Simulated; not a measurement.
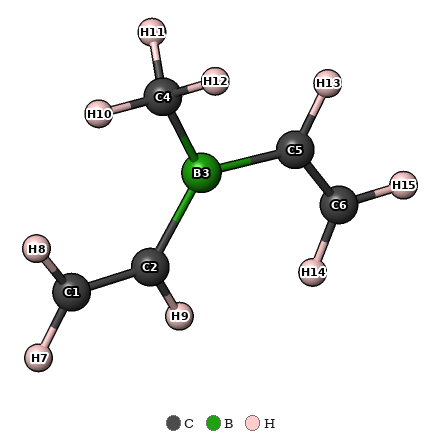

The system is C5H9B, SMILES C=CB(C)C=C; the picture shows the reference structure. First axis: dihedral B3–C5–C6–H14. Second axis: dihedral C1–C2–B3–C4. Nothing is relaxed (all other coordinates rigid). Grid: 10 × 10 points. Points are written as (first, second). Energies: kJ/mol, counted from the relaxed molecule at the same level. Energies and slopes of some neighbouring points disagree (a jump in structure or state, or too coarse a mesh). The dihedral twists a double bond; near 90° a spin-restricted reference is unreliable. The calculation used RHF/def2-SVP.

Its coordinates:

```xyz
15

C    -1.7755   -1.5614    0.3785
C    -1.1520   -0.5709   -0.2569
B     0.2421    0.0240    0.1767
C     1.0426   -0.4975    1.4460
C     0.9098    1.1912   -0.6527
C     0.4039    1.7476   -1.7516
H    -2.7355   -1.9440    0.0477
H    -1.3596   -2.0383    1.2576
H    -1.6607   -0.1664   -1.1273
H     0.5826   -1.3140    2.0013
H     1.1978    0.3369    2.1396
H     2.0442   -0.8184    1.1388
H     1.8667    1.5797   -0.3090
H    -0.5415    1.4345   -2.1785
H     0.9132    2.5463   -2.2808
```

Range: dihedral B3–C5–C6–H14 from −180 to 144°; dihedral C1–C2–B3–C4 from −180 to 144°.

Q: What landscape does the calculation give?

A: The lowest grid point is at (0°, 0°), 0 kJ/mol from the relaxed molecule at the same level. The same energy is found at (−180°, 0°). Some other grid points that lie below all their computed neighbours, which need not make them true minima: (−180°, 108°) (15 kJ/mol higher); (0°, 108°) (15 kJ/mol higher). The highest grid point, (108°, −144°), lies 285 kJ/mol above the lowest.

```tsv
dihedral C1–C2–B3–C4 ↓, dihedral B3–C5–C6–H14 →	−180	−144	−108	−72	−36	0	36	72	108	144
144	17	93	282	268	77	17	93	282	268	77
108	15	85	280	280	85	15	85	280	280	85
72	17	85	280	282	87	17	85	280	282	87
36	5	74	270	268	74	5	74	270	268	74
0	0	67	262	264	69	0	67	262	264	69
−36	5	73	266	272	75	5	73	266	272	75
−72	17	86	279	282	86	17	86	279	282	86
−108	15	84	277	283	86	15	83	277	283	86
−144	18	76	266	285	95	18	76	266	285	96
−180	75	113	281	282	112	74	113	281	282	112
```

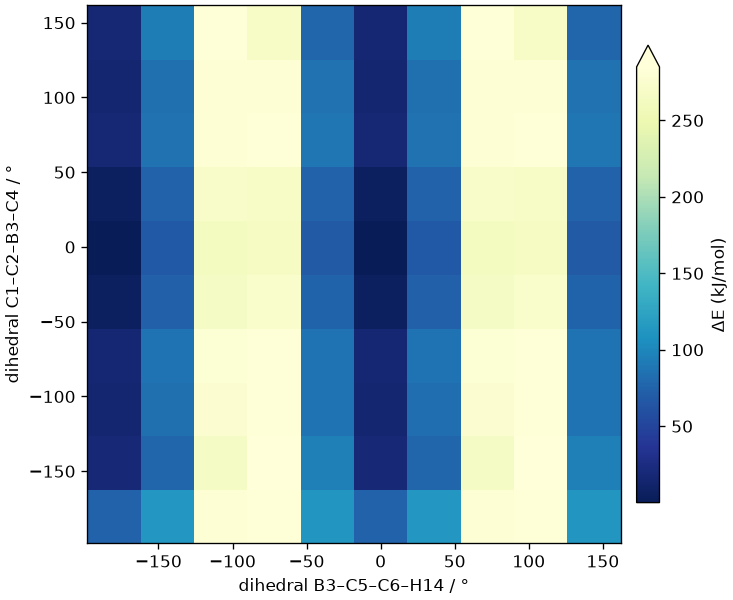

Drawn: one coloured cell a grid point, one colour for all values above the top of the scale.

Time for the 100 points that were run: 16 min on 1 thread of Arm Neoverse N1 (shared host).
